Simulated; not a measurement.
# (KF)3(LiCl)1 [001] superlattice, started as rocksalt type: phonon inputs changed

Aim: a phonon run on (KF)3(LiCl)1 [001] superlattice, started as rocksalt type at the usual settings, then tests of other inputs against it.

Method: DFT PBEsol, scalar-relativistic, plane waves, PAW.

The structure was built from a prototype and need not be the compound's stable phase.

## Step 1: Starting point

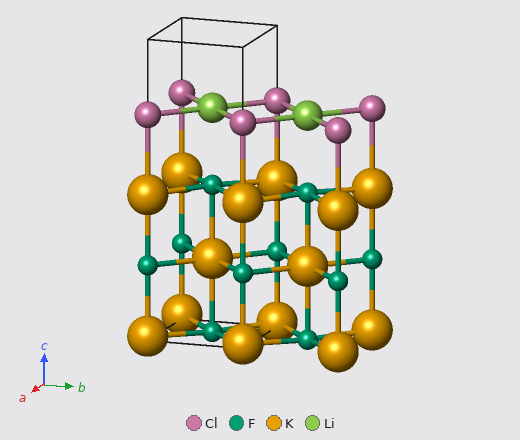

The starting structure, seen slightly off an axis (chlorine pink, fluorine teal, potassium orange, lithium green). 1×2×1 cells are drawn. Some periodic images of atoms are drawn too.

## Step 2: Modes at Γ

The cell comes from relaxations at this level that are not shown. The zone centre is the only wavevector solved here; it holds the modes that light can see, as far as symmetry allows. The response to a homogeneous field gives the Born charges and the dielectric tensor, and its change with displacement the Raman tensors.

File input.yaml:

```yaml
crystal:
  lattice:
    - [2.5943761056, 2.5943761056, 0.0]
    - [-2.5943761056, 2.5943761056, 0.0]
    - [0.0, 0.0, 11.2332288308]
  atoms:
    - { symbol: Cl, position: [0.0, 0.0, 0.75] }
    - { symbol: F, position: [0.5, 0.5, 0.0058771443] }
    - { symbol: F, position: [0.0, 0.0, 0.25] }
    - { symbol: F, position: [0.5, 0.5, 0.4941228557] }
    - { symbol: K, position: [0.0, 0.0, 0.0151112498] }
    - { symbol: K, position: [0.5, 0.5, 0.25] }
    - { symbol: K, position: [0.0, 0.0, 0.4848887502] }
    - { symbol: Li, position: [0.5, 0.5, 0.75] }
kpoints:
  mp_grid: { grid: [8, 8, 2] }
hamiltonian:
  xc: pbesol
scf:
  occupations: { method: fixed }
output:
  eigenvalues: true
phonons:
  method: dfpt
  dielectric: true
  rigid_motions: translations
  raman: true
```

Command:

```sh
$ dft run input.yaml --threads 4 --pin off --max-ram 14336MiB --backend cpu --events-out ev --progress --plain --runs-dir out
```

Numbers of over 12 decimals in the logs are rounded to 6 here.

The program printed:

```text
Engine: dft, x86_64-unknown-linux-gnu
Pseudopotentials: kind: paw
Pseudopotential: Cl, paw, valence charge 7, recommended cutoff 420 eV (normal), Cl.paw
Pseudopotential: F, paw, valence charge 7, recommended cutoff 420 eV (normal), F.paw
Pseudopotential: K, paw, valence charge 9, recommended cutoff 420 eV (normal), K.paw
Pseudopotential: Li, paw, valence charge 3, recommended cutoff 420 eV (normal), Li.paw
Functional definition: PBEsol
  exchange = pbesol_x
  correlation = pbesol_c
Crystal: 8 atoms, lattice volume = 151.217 Å³
Basis set: ecut = 420 eV, 2941 PW (Γ), exchange–correlation on 50×50×160 points (8 copies of the dense FFT grid, shifted against one another)
Bands: 37, of which v1, the nominal top of the filled ones, is band 29 counted from 1 (28 counted from 0)
Symmetry: 16 space group operations
k-points: 42 of 128 (irreducible under 2 space group operations, time reversal used)
Non-local potential: Cl, projectors of the file, l = 0: 2, l = 1: 2, l = 2: 2
Non-local potential: F, projectors of the file, l = 0: 2, l = 1: 2, l = 2: 1
Non-local potential: K, projectors of the file, l = 0: 3, l = 1: 2, l = 2: 2
Non-local potential: Li, projectors of the file, l = 0: 3, l = 1: 2, l = 2: 1
PAW form: soft (Blöchl's): semilocal exchange-correlation on the pseudo side does not see the compensation charge
PAW frozen core: Cl, regenerated for the run's functional, and the local potential with it (the file was generated under x = pbe(κ = 0.804, μ = 0.219515), c = pbe(β = 0.066725))
PAW frozen core: F, regenerated for the run's functional, and the local potential with it (the file was generated under x = pbe(κ = 0.804, μ = 0.219515), c = pbe(β = 0.066725))
PAW frozen core: K, regenerated for the run's functional, and the local potential with it (the file was generated under x = pbe(κ = 0.804, μ = 0.219515), c = pbe(β = 0.066725))
PAW one-centre angular grid: Cl, 110 points (default); XC on 64 Gauss nodes
PAW one-centre angular grid: F, 110 points (default); XC on 64 Gauss nodes
PAW one-centre angular grid: K, 110 points (default); XC on 64 Gauss nodes
PAW one-centre angular grid: Li, 110 points (default); XC on 64 Gauss nodes
Initial density: superposition of atomic densities (neutral atoms: chi_scale 0, normalization atom), corrected by the library's trained network
Initial wavefunctions: pseudopotential atomic-orbital guess
Functional: x = pbesol(κ = 0.804, μ = 0.123457), c = pbesol(β = 0.046)
SCF iter   1: F=—  HF=-8224.424767 eV  |F-HF|=—  |Δ(HF+E_count)|=         —  Δρ=1.01e-2  dr2=1.21e-1  ethr=1.77e-3  ⟨swp⟩=4.8  Hψ=6037  notcnv=0  defer=221
preconditioner: auto → Resta (q_TF=auto, 2.326 Å⁻¹)  ε∞=3.0  [insulator: Δε(μ)=5.459 eV  Ē_g=15.234 eV  n_scr=28 (ndim 8)  ℏωp=21.4 eV  f_vac=0.085  ε∞_Penn≈3.0]
SCF iter   2: F=—  HF=-8224.392754 eV  |F-HF|=—  |Δ(HF+E_count)|=   3.20e-2  Δρ=3.38e-3  dr2=1.21e-2  ethr=2.08e-4  ⟨swp⟩=2.0  Hψ=3026  notcnv=0  defer=250
SCF iter   3: F=—  HF=-8224.389915 eV  |F-HF|=—  |Δ(HF+E_count)|=   2.84e-3  Δρ=9.03e-4  dr2=3.15e-3  ethr=2.08e-5  ⟨swp⟩=2.0  Hψ=2419  notcnv=0  defer=250
SCF iter   4: F=—  HF=-8224.388992 eV  |F-HF|=—  |Δ(HF+E_count)|=   9.23e-4  Δρ=2.71e-4  dr2=3.50e-4  ethr=5.43e-6  ⟨swp⟩=2.9  Hψ=2264  notcnv=0  defer=250
SCF iter   5: F=—  HF=-8224.388918 eV  |F-HF|=—  |Δ(HF+E_count)|=   7.42e-5  Δρ=2.57e-4  dr2=6.65e-5  ethr=6.04e-7  ⟨swp⟩=2.0  Hψ=2423  notcnv=0  defer=250
SCF iter   6: F=—  HF=-8224.388905 eV  |F-HF|=—  |Δ(HF+E_count)|=   1.24e-5  Δρ=5.58e-5  dr2=3.59e-6  ethr=1.15e-7  ⟨swp⟩=2.0  Hψ=2516  notcnv=0  defer=200
SCF iter   7: F=—  HF=-8224.388906 eV  |F-HF|=—  |Δ(HF+E_count)|=   3.35e-7  Δρ=1.23e-5  dr2=2.39e-7  ethr=6.19e-9  ⟨swp⟩=2.1  Hψ=2109  notcnv=0  defer=125
SCF iter   8: F=—  HF=-8224.388906 eV  |F-HF|=—  |Δ(HF+E_count)|=   1.96e-7  Δρ=2.77e-6  dr2=1.11e-8  ethr=4.12e-10  ⟨swp⟩=2.1  Hψ=2344  notcnv=0  defer=125
SCF iter   9: F=—  HF=-8224.388906 eV  |F-HF|=—  |Δ(HF+E_count)|=   2.22e-8  Δρ=4.54e-7  dr2=3.27e-10  ethr=1.91e-11  ⟨swp⟩=2.0  Hψ=2539  notcnv=0  defer=125
SCF iter  10: F=-8224.388906 eV  HF=-8224.388906 eV  |F-HF|=2.73e-11  |Δ(HF+E_count)|=  6.73e-10  Δρ=1.07e-7  dr2=1.91e-11  ethr=1.00e-12  ⟨swp⟩=13.9  Hψ=10213  notcnv=0
SCF 1 converged in 10 iterations: F = -8224.388906 eV  dr2 = 1.91e-11
  greatest PAW one-centre occupation: 0.999 electrons in one spin orbital (limit 2), on the Li atom at site 7 (counted from 0), in its partial waves of l = 0
DFPT response loops at Γ: preconditioner auto → Resta (q_TF=auto, 2.326 Å⁻¹)  ε∞=3.2 (no band partly filled); β = 1.00, the filter's whole step (`scf.mixing.beta` (0.50) is not read by the response loops at its default; to damp them type it under 1.00, their step now; it binds the ground state too); Broyden in place of MSR1
── the response to a field inside a basis, on 8×8×4 k-points: an SCF that follows is theirs, and a resumed run solves both again ──
Bands: 30, of which v1, the nominal top of the filled ones, is band 29 counted from 1 (28 counted from 0)
k-points: 20 of 256
Initial density: handed on by an earlier stage of this run
Initial wavefunctions: pseudopotential atomic-orbital guess (no wavefunctions were taken with the density)
Eigensolver: Dense (20 Hₖ)
SCF iter   1: F=—  HF=-8224.294311 eV  |F-HF|=—  |Δ(HF+E_count)|=         —  Δρ=5.20e-4  dr2=1.08e-4  ethr=1.00e-1
preconditioner: auto → Resta (q_TF=auto, 2.326 Å⁻¹)  ε∞=3.4  [insulator: Δε(μ)=5.917 eV  Ē_g=13.827 eV  n_scr=28 (ndim 8)  ℏωp=21.4 eV  f_vac=0.078  ε∞_Penn≈3.4]
SCF iter   2: F=—  HF=-8224.294345 eV  |F-HF|=—  |Δ(HF+E_count)|=   3.40e-5  Δρ=2.14e-4  dr2=2.88e-5  ethr=1.86e-7
SCF iter   3: F=—  HF=-8224.294359 eV  |F-HF|=—  |Δ(HF+E_count)|=   1.42e-5  Δρ=1.14e-4  dr2=5.75e-6  ethr=4.97e-8
SCF iter   4: F=—  HF=-8224.294364 eV  |F-HF|=—  |Δ(HF+E_count)|=   5.21e-6  Δρ=8.17e-6  dr2=8.34e-8  ethr=9.92e-9
SCF iter   5: F=—  HF=-8224.294364 eV  |F-HF|=—  |Δ(HF+E_count)|=   5.77e-8  Δρ=5.33e-6  dr2=2.72e-8  ethr=1.44e-10
SCF iter   6: F=—  HF=-8224.294364 eV  |F-HF|=—  |Δ(HF+E_count)|=   2.86e-9  Δρ=1.76e-6  dr2=3.47e-9  ethr=4.68e-11
SCF iter   7: F=—  HF=-8224.294364 eV  |F-HF|=—  |Δ(HF+E_count)|=   4.35e-9  Δρ=3.22e-7  dr2=2.04e-10  ethr=5.98e-12
SCF iter   8: F=-8224.294364 eV  HF=-8224.294364 eV  |F-HF|=1.64e-11  |Δ(HF+E_count)|=  5.22e-10  Δρ=7.02e-8  dr2=1.04e-11  ethr=1.00e-12
SCF 1 converged in 8 iterations: F = -8224.294364 eV  dr2 = 1.04e-11
DFPT response loops at Γ: mixed as the last ones told, above
DFPT response loops at Γ: mixed as the last ones told, above
DFPT response loops at Γ: mixed as the last ones told, above
SCF converged after 10 iterations
[...]
ASR residual per site (eV/Å²): 1.27e-4 7.96e-5 3.76e-5 7.96e-5 2.98e-5 1.44e-4 2.98e-5 2.39e-4
  Γ frequencies (cm⁻¹): -172.36 0.00 0.00 0.00 50.50 50.50 56.28 56.28 78.32 78.32 107.23 130.81 161.38 161.38 190.78 211.38 214.62 214.62 215.57 215.57 217.90 217.90 227.72 247.96
  ε∞ (high-frequency dielectric tensor):
        2.212738    -0.000000     0.000000
       -0.000000     2.212738     0.000000
        0.000000     0.000000     2.175147
  softest optical mode at Γ: -172.36 cm⁻¹; the repairs (sum rule, projections) moved no ω² at Γ by more than (3.35 cm⁻¹)²
  Born effective charges Z* (e; rows j = field, columns β = displacement):
    site 0:
        -1.19869    0.00000    0.00000
         0.00000   -1.19869    0.00000
         0.00000    0.00000   -0.76812
    site 1:
        -1.19474   -0.00000   -0.00000
        -0.00000   -1.19474    0.00000
         0.00000    0.00000   -1.14318
    site 2:
        -1.15835    0.00000    0.00000
         0.00000   -1.15835    0.00000
         0.00000    0.00000   -1.20163
    site 3:
        -1.19474   -0.00000    0.00000
        -0.00000   -1.19474   -0.00000
        -0.00000    0.00000   -1.14318
    site 4:
         1.15077    0.00000   -0.00000
        -0.00000    1.15077   -0.00000
        -0.00000   -0.00000    1.11230
    site 5:
         1.16595    0.00000    0.00000
        -0.00000    1.16595    0.00000
         0.00000    0.00000    1.18218
    site 6:
         1.15077   -0.00000    0.00000
         0.00000    1.15077   -0.00000
         0.00000    0.00000    1.11230
    site 7:
         1.27903    0.00000    0.00000
         0.00000    1.27903    0.00000
         0.00000    0.00000    0.84932
  Z* charge neutrality: 3.542e-5 e pre-enforcement
  k-mesh period / interband length: 22.5 Å / 1.08 Å = 20.72 at k = (0.0000, 0.0000, 0.0000), direct gap 5.716 eV — 14 or more, which is no proof of convergence
  Raman tensors (in the event stream and the table raman_tensors.tsv): an entry may err by 1.1e-2 Å², one of the second-order susceptibility by 7.0e-20 pm/V (basis, points and sum rule); their sum over the sites missed zero by 5.551e-17 Å² ahead of its enforcement
  optical modes at Γ without the LO–TO term, one row a degenerate level:
      ω (cm⁻¹)  modes    IR ((D/Å)²/amu)  static Raman (Å⁴/amu)  depolarisation
       -172.36      1             6.3567                 0.0000               —
         50.50      2             0.7405                 0.0000               —
         56.28      2             0.0000                 0.0093           0.750
         78.32      2             0.3455                 0.0000               —
        107.23      1             0.0000                 0.0076           0.074
        130.81      1             0.5412                 0.0000               —
        161.38      2             9.4387                 0.0000               —
        190.78      1             0.3913                 0.0000               —
        211.38      1             2.0615                 0.0000               —
        214.62      2            16.3689                 0.0000               —
        215.57      2             0.0000                 0.0033           0.750
        217.90      2             0.7756                 0.0000               —
        227.72      1             0.0000                 0.0616           0.244
        247.96      1             0.6434                 0.0000               —
  optical modes at Γ + LO–TO along q̂ = [1.0000, 0.0000, 0.0000]:
      ω (cm⁻¹)  modes    IR ((D/Å)²/amu)  static Raman (Å⁴/amu)  depolarisation
       -172.36      1             6.3567                 0.0000               —
         50.50      1             0.3702                 0.0000               —
         56.10      1             0.0230                 0.0000               —
         56.28      2             0.0000                 0.0093           0.750
         78.32      1             0.1727                 0.0000               —
         80.42      1             0.0153                 0.0000               —
        107.23      1             0.0000                 0.0076           0.074
        130.81      1             0.5412                 0.0000               —
        161.38      1             4.7194                 0.0000               —
        179.66      1             0.1475                 0.0000               —
        190.78      1             0.3913                 0.0000               —
        211.38      1             2.0615                 0.0000               —
        214.62      1             8.1844                 0.0000               —
        215.57      2             0.0000                 0.0033           0.750
        217.76      1             0.0002                 0.0000               —
        217.90      1             0.3878                 0.0000               —
        227.72      1             0.0000                 0.0616           0.244
        247.96      1             0.6434                 0.0000               —
        356.58      1            13.6485                 0.0000               —
  optical modes at Γ + LO–TO along q̂ = [0.0000, 1.0000, 0.0000]:
      ω (cm⁻¹)  modes    IR ((D/Å)²/amu)  static Raman (Å⁴/amu)  depolarisation
       -172.36      1             6.3567                 0.0000               —
         50.50      1             0.3702                 0.0000               —
         56.10      1             0.0230                 0.0000               —
         56.28      2             0.0000                 0.0093           0.750
         78.32      1             0.1727                 0.0000               —
         80.42      1             0.0153                 0.0000               —
        107.23      1             0.0000                 0.0076           0.074
        130.81      1             0.5412                 0.0000               —
        161.38      1             4.7194                 0.0000               —
        179.66      1             0.1475                 0.0000               —
        190.78      1             0.3913                 0.0000               —
        211.38      1             2.0615                 0.0000               —
        214.62      1             8.1844                 0.0000               —
        215.57      2             0.0000                 0.0033           0.750
        217.76      1             0.0002                 0.0000               —
        217.90      1             0.3878                 0.0000               —
        227.72      1             0.0000                 0.0616           0.244
        247.96      1             0.6434                 0.0000               —
        356.58      1            13.6485                 0.0000               —
  optical modes at Γ + LO–TO along q̂ = [0.0000, 0.0000, 1.0000]:
      ω (cm⁻¹)  modes    IR ((D/Å)²/amu)  static Raman (Å⁴/amu)  depolarisation
        -59.47      1             2.0098                 0.0000               —
         50.50      2             0.7405                 0.0000               —
         56.28      2             0.0000                 0.0093           0.750
         78.32      2             0.3455                 0.0000               —
        107.23      1             0.0000                 0.0076           0.074
        143.60      1             0.4579                 0.0000               —
        161.38      2             9.4387                 0.0000               —
        193.71      1             0.0673                 0.0000               —
        214.62      2            16.3689                 0.0000               —
        215.57      2             0.0000                 0.0033           0.750
        217.90      2             0.7756                 0.0000               —
        227.72      1             0.0000                 0.0616           0.244
        237.60      1             0.5596                 0.0000               —
        289.33      1             6.8994                 0.0000               —
[key lines of the parts left out:]
Free energy (F): -8224.388906 eV
Fermi energy:    1.364384 eV
```

The job ended after 3.1 min (4 threads of Intel Xeon Platinum 8375C at 2.90GHz (Ice Lake), shared host; peak memory 2.2 GiB).

This step gave:

* gap on the k-mesh: 5.716 eV
* volume per atom: 18.90 Å³
* sum-rule residual before enforcement: 2.39e-4 eV/Å²
* miss of the charge sum rule: 3.54e-5 e
* point group: 4/mmm
* highest optical mode at the zone centre (no LO-TO term): 248.0 cm⁻¹
* lowest optical zone-centre mode: -172.4 cm⁻¹
* mean high-frequency dielectric constant: 2.200
* largest Born charge (third of the trace): -1.178 e
* top of the zone-centre spectrum with the field: 356.6 cm⁻¹

Without the LO-TO term. Patterns of degenerate modes are one choice out of their space. The modes at Γ (shares of kinetic energy by element, %) (negative means imaginary):

```csv
mode,frequency (cm⁻¹),symmetry,Cl %,F %,K %,Li %
1,-172.4,A2u,2,38,2,58
2,0.0,acoustic,16,26,54,3
3,0.0,acoustic,16,26,54,3
4,0.0,acoustic,16,26,54,3
5,50.5,Eu,76,6,16,2
6,50.5,Eu,76,6,16,2
7,56.3,Eg,0,29,71,0
8,56.3,Eg,0,29,71,0
9,78.3,Eu,4,30,65,0
10,78.3,Eu,4,30,65,0
11,107.2,A1g,0,56,44,0
12,130.8,A2u,22,8,69,1
13,161.4,Eu,4,0,3,93
14,161.4,Eu,4,0,3,93
15,190.8,A2u,3,40,43,15
16,211.4,A2u,39,35,21,4
17,214.6,Eu,0,69,31,1
18,214.6,Eu,0,69,31,1
19,215.6,Eg,0,71,29,0
20,215.6,Eg,0,71,29,0
21,217.9,Eu,0,69,31,1
22,217.9,Eu,0,69,31,1
23,227.7,A1g,0,44,56,0
24,248.0,A2u,18,53,11,18
```

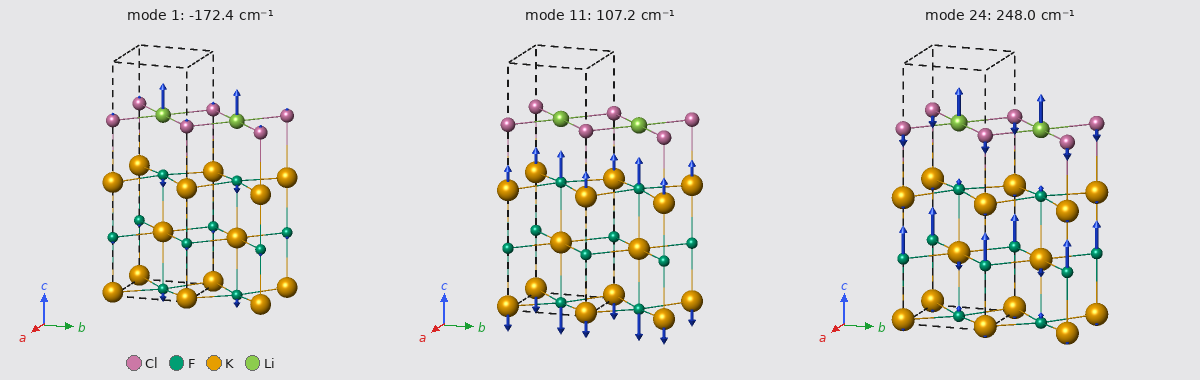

Displacement patterns of modes 1, 11 and 24 at Γ; arrows are exaggerated. 1×2×1 cells are drawn. Some periodic images of atoms are drawn too.

Before it was imposed, the acoustic sum rule was missed by 2.4e-4 eV/Å² and the charge sum rule by 3.5e-5 e. Small misses are needed for a sound result but don't prove that mesh and cutoff are converged. The lowest optical mode is imaginary, 172.4i cm⁻¹, so the energy falls along it.

(Part 1 of 2 ends here.)

[Logs are printed without paths, hosts, clocks, repeated set-up lines and the standing remarks that a program may print on its own settings, such as how far it seeks lower states.]

[Hosts, paths, dates, database ids (printed as entryN), source tags and the programs' standing remarks are cut or masked in the printed files.]
